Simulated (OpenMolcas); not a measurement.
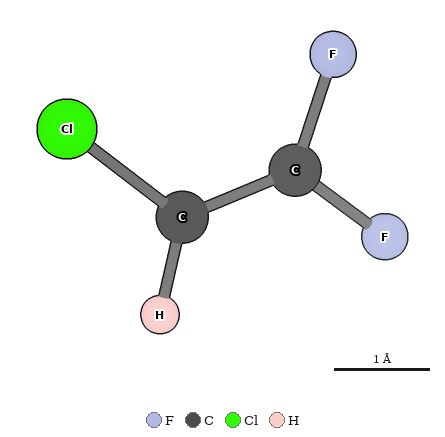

The input geometry (ball-and-stick view, seen at a tilt).

## Run report: C2HClF2, excited-state calculation (part 1 of 4)

- system: C2HClF2, SMILES FC(F)=CCl
- method: CASPT2/ANO-XS-VDZ, DKH2 (OpenMolcas 26.06)

The geometry comes from this level: PBE0-D4/def2-TZVP.

**The input**
```
&GATEWAY
  Coord
  6
  angstrom
  F        0.901010      -0.810380       1.342040
  C        0.267650      -0.562200       0.220370
  F        0.192510      -1.632620      -0.522730
  C       -0.218360       0.626770      -0.086550
  Cl      -1.039010       0.926430      -1.552100
  H       -0.103800       1.452000       0.598970
  Basis=ANO-XS-VDZ
  Group=NoSym
  RICD

&SEWARD
  Relativistic=R02E00

&RASSCF
  FileOrb=$CurrDir/step2.RasOrb
  Spin=1
  Nactel=10 0 0
  Inactive=19
  Ras2=10
  CIRoot=3 3 1
  OrbListing=Nothing
  OrbAppear=Compact

&CASPT2
  Multistate=all
  Imaginary=0.2

&RASSI
  NrOfJobIphs=1 all
  IphNames
  JOBMIX
  EJob
```

Hardware: 1 thread of Arm Neoverse V2, 24 GiB of memory available, shared host.

Command:
```bash
export MOLCAS_MEM=1860
pymolcas step3.inp > step3.log
```

**Output**
```
--- Start Module: gateway ---

                                              &GATEWAY

                       available to each process: 1.9 GB of memory, 1 thread

++    Symmetry information:
      ---------------------

                    Character Table for C1

                             E
                    a        1  x, y, xy, Rz, z, xz, Ry, yz, Rx, I
--

++    Basis set information:
      ----------------------

      Basis set label: F.ANO-XS...3S2P.

      Electronic valence basis set:
      ------------------
      Associated Effective Charge   9.000000 au
      Associated Actual Charge      9.000000 au
      Nuclear Model: Finite nucleus - Gaussian distribution
        Gaussian exponent, Xi/bohr**(-2):  5.35469E+08

      Shell  nPrim  nBasis  Cartesian Spherical Contaminant
         s       8       3        X
         p       4       2        X

      Basis set label: C.ANO-XS...3S2P.

      Electronic valence basis set:
      ------------------
      Associated Effective Charge   6.000000 au
      Associated Actual Charge      6.000000 au
      Nuclear Model: Finite nucleus - Gaussian distribution
        Gaussian exponent, Xi/bohr**(-2):  6.80775E+08

      Shell  nPrim  nBasis  Cartesian Spherical Contaminant
         s       8       3        X
         p       4       2        X

      Basis set label: F.ANO-XS...3S2P.

      Electronic valence basis set:
      ------------------
      Associated Effective Charge   9.000000 au
      Associated Actual Charge      9.000000 au
      Nuclear Model: Finite nucleus - Gaussian distribution
        Gaussian exponent, Xi/bohr**(-2):  5.35469E+08

      Shell  nPrim  nBasis  Cartesian Spherical Contaminant
         s       8       3        X
         p       4       2        X

      Basis set label: C.ANO-XS...3S2P.

      Electronic valence basis set:
      ------------------
      Associated Effective Charge   6.000000 au
      Associated Actual Charge      6.000000 au
      Nuclear Model: Finite nucleus - Gaussian distribution
        Gaussian exponent, Xi/bohr**(-2):  6.80775E+08

      Shell  nPrim  nBasis  Cartesian Spherical Contaminant
         s       8       3        X
         p       4       2        X

      Basis set label: CL.ANO-XS...4S3P.

      Electronic valence basis set:
      ------------------
      Associated Effective Charge  17.000000 au
      Associated Actual Charge     17.000000 au
      Nuclear Model: Finite nucleus - Gaussian distribution
        Gaussian exponent, Xi/bohr**(-2):  3.84638E+08

      Shell  nPrim  nBasis  Cartesian Spherical Contaminant
         s      11       4        X
         p       7       3        X

      Basis set label: H.ANO-XS...2S.

      Electronic valence basis set:
      ------------------
      Associated Effective Charge   1.000000 au
      Associated Actual Charge      1.000000 au
      Nuclear Model: Finite nucleus - Gaussian distribution
        Gaussian exponent, Xi/bohr**(-2):  2.12482E+09

      Shell  nPrim  nBasis  Cartesian Spherical Contaminant
         s       4       2        X
--

++    Molecular structure info:
      -------------------------

                    ************************************************
                    **** Cartesian Coordinates / bohr, angstrom ****
                    ************************************************

     Center  Label                x              y              z                     x              y              z
        1      F1               1.702662      -1.531396       2.536088              0.901010      -0.810380       1.342040
        2      C2               0.505785      -1.062404       0.416439              0.267650      -0.562200       0.220370
        3      F3               0.363791      -3.085205      -0.987817              0.192510      -1.632620      -0.522730
        4      C4              -0.412641       1.184424      -0.163556             -0.218360       0.626770      -0.086550
        5      CL5             -1.963444       1.750699      -2.933044             -1.039010       0.926430      -1.552100
        6      H6              -0.196154       2.743882       1.131889             -0.103800       1.452000       0.598970

                    ***************************************
                    *    InterNuclear Distances / bohr    *
                    ***************************************

               1 F1            2 C2            3 F3            4 C4            5 CL5           6 H6
    1 F1       0.000000
    2 C2       2.478988        0.000000
    3 F3       4.077352        2.466540        0.000000
    4 C4       4.374730        2.495623        4.417236        0.000000
    5 CL5      7.356894        5.022915        5.708406        3.224240        0.000000
    6 H6       4.884187        3.936039        6.227756        2.038861        4.542402        0.000000

                    *******************************************
                    *    InterNuclear Distances / angstrom    *
                    *******************************************

               1 F1            2 C2            3 F3            4 C4            5 CL5           6 H6
    1 F1       0.000000
    2 C2       1.311824        0.000000
    3 F3       2.157642        1.305237        0.000000
    4 C4       2.315007        1.320627        2.337501        0.000000
    5 CL5      3.893101        2.658012        3.020758        1.706194        0.000000
    6 H6       2.584600        2.082862        3.295587        1.078919        2.403735        0.000000

                    **************************************
                    *    Valence Bond Angles / degree    *
                    **************************************
                          Atom centers                 Phi
                      1 F1       2 C2       3 F3       111.07
                      1 F1       2 C2       4 C4       123.14
                      3 F3       2 C2       4 C4       125.79
                      2 C2       4 C4       6 H6       120.12

           ***************************************************************
           *              Valence Dihedral Angles / degree               *
           ***************************************************************
                    Atom centers                       Phi1     Phi2     Theta
           1 F1       2 C2       4 C4       6 H6        123.14   120.12    -0.00
           3 F3       2 C2       4 C4       6 H6        125.79   120.12   180.00
--

            Nuclear Potential Energy            213.57487383 au

--- Stop Module: gateway /rc=_RC_ALL_IS_WELL_ ---

--- Start Module: seward ---

                                              &SEWARD

                       available to each process: 1.9 GB of memory, 1 thread

               SEWARD will generate:
                  Multipole Moment integrals up to order  2
                  Kinetic Energy integrals
                  Nuclear Attraction integrals (finite nuclei - Gaussian type)
                  One-Electron Hamiltonian integrals
                  Velocity integrals
                  Relativistic Douglas-Kroll-Hess integrals:
                    - Parametrization         : EXP
                    - DKH order of Hamiltonian: 2
                    - DKH order of Properties : 0
                         - multipole moment operators
                         - electric potential operators
                         - contact operators
                  Orbital angular momentum around ( -0.2907  -0.2272  -0.7040 )
                  Velocity quadrupole around ( -0.2907  -0.2272  -0.7040 )
                  RI decomposed two-electron repulsion integrals stored Cholesky style
                   - acCD auxiliary basis
                   - CD Threshold:   1.00E-04

                   Integrals are discarded if absolute value <: 1.00E-14
                   Integral cutoff threshold is set to       <: 1.00E-16

            Nuclear Potential Energy            213.57487383 au

      Basis set specifications :
      Symmetry species         a
      Basis functions           51

--- Stop Module: seward /rc=_RC_ALL_IS_WELL_ ---

--- Start Module: rasscf ---

                                              &RASSCF

                       available to each process: 1.9 GB of memory, 1 thread

      Header of the ONEINT file:
      --------------------------

      OrdInt status: non-squared

      Cartesian coordinates in angstrom:
      -----------------------------------------------------
      No.  Label        X            Y            Z
      -----------------------------------------------------
       1   F1         0.90101000  -0.81038000   1.34204000
       2   C2         0.26765000  -0.56220000   0.22037000
       3   F3         0.19251000  -1.63262000  -0.52273000
       4   C4        -0.21836000   0.62677000  -0.08655000
       5   CL5       -1.03901000   0.92643000  -1.55210000
       6   H6        -0.10380000   1.45200000   0.59897000
      -----------------------------------------------------
      Nuclear repulsion energy =  213.57487383

++    Wave function specifications:
      -----------------------------

      Number of closed shell electrons          38
      Number of electrons in active shells      10
      Max number of holes in RAS1 space          0
      Max nr of electrons in RAS3 space          0
      Number of inactive orbitals               19
      Number of active orbitals                 10
      Number of secondary orbitals              22
      Spin quantum number                      0.0
      State symmetry                             1
--

++    Orbital specifications:
      -----------------------

      Symmetry species                           1
                                                 a
      Frozen orbitals                            0
      Inactive orbitals                         19
      Active orbitals                           10
      RAS1 orbitals                              0
      RAS2 orbitals                             10
      RAS3 orbitals                              0
      Secondary orbitals                        22
      Deleted orbitals                           0
      Number of basis functions                 51
--

++    CI expansion specifications:
      ----------------------------

      Number of CSFs                         19404
      Number of spin combinations            31878
      Number of determinants                 63504
      Number of root(s) required                 3
      Root chosen for geometry opt.              3
      CI roots used                              1     2     3
      weights                                0.333 0.333 0.333
      highest root included in the CI            3
      max. size of the explicit Hamiltonian    200
--

++    Optimization specifications:
      ----------------------------

      RASSCF algorithm: LK RI/DF
      Maximum number of macro iterations       200
      Maximum number of SX iterations          100
      Threshold for RASSCF energy            1.000E-08
      Threshold for max MO rotation          1.000E-01
      Threshold for max BLB element          1.000E-04
      Level shift parameter                  5.000E-01
      Make Quasi-Newton update
--

      The MO-coefficients are taken from the file:
      step2.RasOrb
      Title: RASSCF average (pseudo-natural) orbitals

      Total molecular charge    0.00

      ************************************************************************************************************************
      *                                            Wave function control section                                             *
      ************************************************************************************************************************

                                         RASSCF iterations: Energy and convergence statistics
                                         ----------------------------------------------------

          iter iter root      energy       change     param      element    value   shift minimum  type update hh:mm:ss
 Nr of preliminary CI iterations:   5
        1   1    6    0  -736.00719977    0.00E+00   3.98E-04   15  24 1 -1.66E-04*  0.13   0.00    SX    NO    0:00:00
        2   1    5    0  -736.00720008   -3.09E-07* -1.44E-04   15  24 1 -5.74E-05   0.13   0.00    SX    NO    0:00:00
        3   1    5    0  -736.00720012   -3.53E-08*  5.97E-05   15  24 1 -2.61E-05   0.13   0.00    SX    NO    0:00:00
        4   8    6    0  -736.00720588   -5.77E-06* -2.42E-04   15  24 1  1.23E-04*  0.13   0.00    SX    NO    0:00:00
        5   3    5    0  -736.00720603   -1.47E-07* -2.93E-04   12  42 1 -6.61E-05   0.13   1.70    QN   YES    0:00:00
        6   6    5    0  -736.00720610   -6.58E-08* -6.13E-05   12  42 1  3.30E-05   0.13   0.92    QN   YES    0:00:00
        7   1    4    0  -736.00720610   -3.36E-09  -4.51E-05   19  41 1 -2.07E-05   0.13   0.93    QN   YES    0:00:00
      Convergence after  7 iterations
        8   3    4    0  -736.00720610   -1.96E-09  -4.51E-05   19  41 1 -1.15E-05   0.13   0.93    QN   YES    0:00:00

      ************************************************************************************************************************
                                                      Wave function printout:
                       occupation of active orbitals, and spin coupling of open shells (u,d: Spin up or down)
      ************************************************************************************************************************

      Note: transformation to natural orbitals
      has been made, which may change the order of the CSFs.

      printout of CI-coefficients larger than  0.05 for root  1
      energy=    -736.216773
      conf/sym  1111111111     Coeff  Weight
             1  2222200000   0.95453 0.91113
             2  2222ud0000   0.07049 0.00497
            18  2u2220d000  -0.07941 0.00631
            27  2222020000  -0.11596 0.01345
            57  22u2d20000   0.11673 0.01363
           162  2202220000  -0.06975 0.00486
           209  2022202000  -0.08388 0.00704
           246  0222200020  -0.05321 0.00283

      printout of CI-coefficients larger than  0.05 for root  2
      energy=    -735.935151
      conf/sym  1111111111     Coeff  Weight
             3  2222u0d000   0.93043 0.86571
            28  22220ud000   0.19250 0.03706
            37  22220u000d   0.06007 0.00361
            58  22u2dud000  -0.11535 0.01331
           179  2ud2202000   0.12442 0.01548
           262  22u2udd000  -0.05401 0.00292
           392  22u202d000  -0.07082 0.00502
           672  2202u2d000   0.07880 0.00621
           890  0222u0d020  -0.05275 0.00278

      printout of CI-coefficients larger than  0.05 for root  3
      energy=    -735.869694
      conf/sym  1111111111     Coeff  Weight
             1  2222200000  -0.07812 0.00610
             2  2222ud0000   0.93764 0.87916
            12  22u22d0000   0.10905 0.01189
            18  2u2220d000   0.09319 0.00868
            24  u222200d00  -0.07175 0.00515
            27  2222020000  -0.12630 0.01595
            29  2222002000   0.05107 0.00261
            73  2u22dud000   0.07108 0.00505
           178  2ud22ud000   0.07039 0.00496
           322  2uu22dd000   0.11069 0.01225
           793  2022ud2000  -0.06097 0.00372
           889  0222ud0020  -0.05267 0.00277

      Natural orbitals and occupation numbers for root  1
      sym 1:   1.975848   1.966848   1.996436   1.983153   1.917245   0.085190   0.033446   0.018394   0.020406   0.003033

      Natural orbitals and occupation numbers for root  2
      sym 1:   1.974392   1.967717   1.934585   1.983706   1.008684   0.065908   1.002711   0.018440   0.025319   0.018537

      Natural orbitals and occupation numbers for root  3
      sym 1:   1.967784   1.951062   1.973849   1.982921   1.276734   0.740177   0.056521   0.024483   0.019829   0.006642
```

Cost: the OpenMolcas run behind this (6 atoms in its input) took 35 s on one thread of Arm Neoverse V2. The machine was shared with other jobs.
